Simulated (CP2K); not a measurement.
Consider diethyl ether at its PBE geometry (Å).

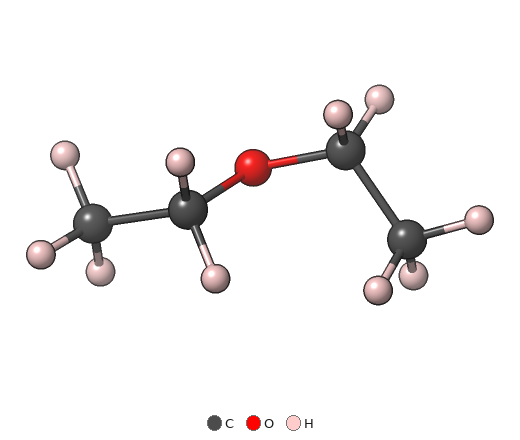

The molecule (carbon dark grey, oxygen red, hydrogen pink).

```xyz
15

C     2.3496    0.2733   -0.0810
C     0.8675    0.5679    0.0631
O     0.2107   -0.6204    0.5203
C    -1.2026   -0.4512    0.7077
C    -2.0017   -0.4537   -0.5939
H     2.7751   -0.0495    0.8784
H     2.5165   -0.5236   -0.8176
H     2.8854    1.1726   -0.4149
H     0.6982    1.3850    0.7920
H     0.4470    0.8988   -0.9040
H    -1.3926    0.4765    1.2800
H    -1.5086   -1.2978    1.3379
H    -3.0785   -0.4226   -0.3728
H    -1.7963   -1.3676   -1.1674
H    -1.7696    0.4123   -1.2279
```

Method: CP2K XAS_TDP, all-electron GAPW, PBEh(45%), aug-cc-pVDZ, TDA, GW2X-corrected core level, no relativity.

**Question.** Predict the bright core excitations at the O K edge.

Leading lines: O3 536.42 eV. The leading line of an atom is its first one with 35 % of the strongest within 2.5 eV of its lowest line over the strength cut. Core ionisation energies at this level: O3 537.67 eV.

The first six lines of each atom with a strength over 0.0015:

| atom | energy (eV) | states | strength, one atom | above the computed threshold |
| --- | --- | --- | --- | --- |
| O3 (bonded to 2 C) | 536.15 | 1 | 0.0060 |  |
|  | 536.42 | 1 | 0.0121 |  |
|  | 536.70 | 1 | 0.0064 |  |
|  | 536.88 | 1 | 0.0054 |  |
|  | 537.35 | 1 | 0.0230 |  |
|  | 537.64 | 1 | 0.0017 |  |

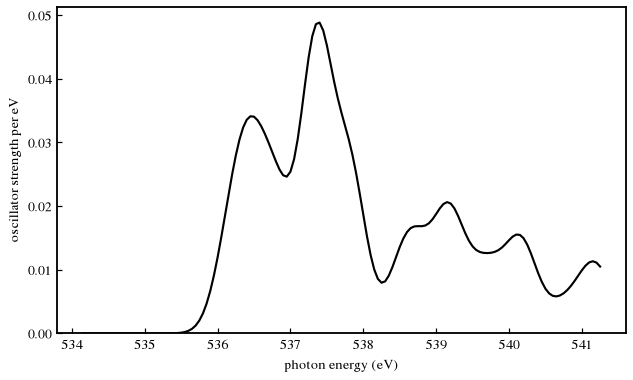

All atoms added, broadened by 0.5 eV.

Lines are vertical, at one geometry, with no vibrational structure. GW2X ionisation energies and lines can be off by 1 to 2 eV either way, and a good line position may hide errors that cancel. These values hold no scalar relativity, about 0.4 eV for O 1s. Rydberg lines, and the discretised continuum above threshold, depend on the basis and the box.

Cost of the run (CP2K, core-level spectrum, PBEh(45%), all-electron, C4H10O, 15 atoms, basis aug-cc-pVDZ): 28 s of wall time on 2 threads of Arm Neoverse V1, shared host.

[Banner, clock and machine lines of the logs are left out without a mark of their own.]

[Logs are printed without paths, hosts, clocks, repeated set-up lines and the standing remarks that a program may print on its own settings, such as how far it seeks lower states.]

[Hosts, paths, dates, database ids (printed as entryN), source tags and the programs' standing remarks are cut or masked in the printed files.]
